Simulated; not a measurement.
**A correction line for wB97M-V/def2-TZVPP: atomisation energy**

The atomisation energy (no zero-point term) in kJ/mol of 6 P-containing molecules: x at wB97M-V/def2-TZVPP, y at CCSD(T)/CBS estimate. Shapes, held fixed at every level: PBE0-D4/def2-TZVP. Flexible molecules stand in one conformer, not always the lowest. Programs: an electronic-structure code.

| molecule | x (kJ/mol) | y (kJ/mol) |
| --- | --- | --- |
| AlH(CH3)2(PH3) | 4534 | 4515 |
| P4O6 (phosphorus(iii) oxide) | 4558 | 4449 |
| P(CH3)3S (trimethylphosphine sulfide) | 5159 | 5129 |
| C3H10NP (SMILES CP(C)(C)=N) | 5513 | 5484 |
| C4H11P (SMILES C=P(C)(C)C) | 5911 | ? |
| C10H23P (SMILES CC(C)P(C(C)C)C(C)(C)C) | 13404 | 13355 |

Task: Fit y = c + s·x to the known rows and predict y for C4H11P.

Result: 
1. Means of the 5 rows: x = 6633.60, y = 6586.4.
2. Σ(Δx)² = 57984941, Σ(Δx·Δy) = 57996060, so the slope is 57996060/57984941 = 1.0002.
3. Intercept: 6586.4 − (1.0002) × 6633.60 = -48.5. The largest residual of the fit is 61.
4. C4H11P: -48.5 + 1.0002 × 5911 = 5864 kJ/mol.

CCSD(T)/CBS estimate gives 5881 kJ/mol, so the prediction is off by -17 kJ/mol, within the largest residual. Uncorrected, wB97M-V/def2-TZVPP misses it by +30 kJ/mol, and the other rows by 47 on average. The line overshoots: the miss goes from +30 to -17. C10H23P lies far out in x and weighs most in the slope. Left out in turn, the other rows are missed by 100 kJ/mol on average, worse than no correction. The CBS estimate extrapolates MP2 from def2-TZVPP and def2-QZVPP and adds CCSD(T) − MP2 in the triple-zeta set, cores frozen.

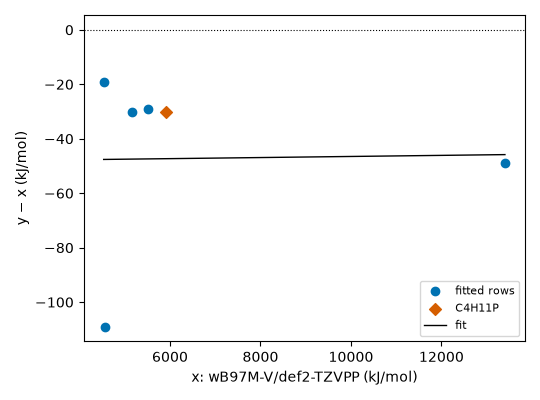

The correction y − x against x, with the fitted line and the withheld molecule.

Time and hardware: 6 of the runs behind this (wB97M-V/def2-TZVPP single point; inputs of 10 to 34 atoms) took 4.1 to 18 s of wall time each (median 11 s), on 2 to 11 threads of various AMD EPYC, Arm Neoverse and Intel Xeon processors, plus one NVIDIA H100 GPU for 3 of the runs. Launch command of the longest: `dft run in.yaml --threads 4 --pin off --events-out ev --progress --plain --max-ram 10444MiB`. The hosts and some GPUs were shared, so the times are rough. The program was a development build.
